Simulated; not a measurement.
# Infrared and Raman lines of Ga₄As₃P

Ga₄As₃P in the tetragonal space group P4̄m2, a = 3.962 Å and c = 11.204 Å. Zone-centre modes computed with PBEsol by linear response (a plane-wave cutoff of 420 eV and 8 × 8 × 2 k-points), at the computed lattice constants. Each line is drawn with a width of 12 cm⁻¹, chosen for the plot; the lines are those of transverse modes, and the longitudinal ones of polar modes lie higher.

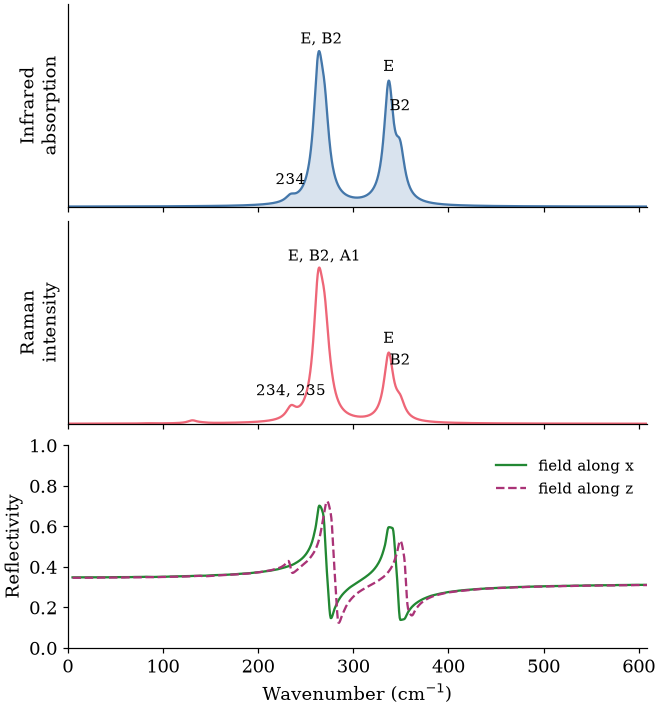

The primitive cell has eight atoms, so there are 21 optical modes at the zone centre; they fall on 14 frequencies. In the infrared spectrum the E mode at 263.2 cm⁻¹ is the strongest. In the Raman spectrum the E mode at 263.2 cm⁻¹ is the strongest. The crystal lacks a centre of inversion, which lets modes appear in both spectra: 234, 263, 270 and 337 cm⁻¹ among others. The modes at 68, 69 and 252 cm⁻¹ have next to no strength in either spectrum. The reflectivity treats each mode as an oscillator whose damping is assumed to be 2 % of its frequency.

```
frequency (cm⁻¹)  modes  infrared (strongest = 100)  Raman (strongest = 100)
            67.5      2                           0                        0
            68.7      2                           0                        0
            84.9      2                           0                      0.2
           130.9      1                           0                      2.4
           141.2      1                         0.1                      0.3
           234.0      1                         4.5                      4.5
           235.1      1                           0                      5.0
           251.6      2                           0                        0
           254.1      2                         0.2                      0.2
           263.2      2                         100                      100
           269.9      1                          55                       61
           275.8      1                           0                      5.0
           337.2      2                          95                       56
           349.2      1                          35                       13
```

This is a hypothetical crystal: its structure was drawn up for calculations, not measured.

Run time: 17 min on 8 threads of Arm Neoverse V2, shared host (DFPT phonons and Raman tensors, PBEsol, Ga4As3P, 8 atoms, k-mesh 8×8×2, cutoff 420 eV).
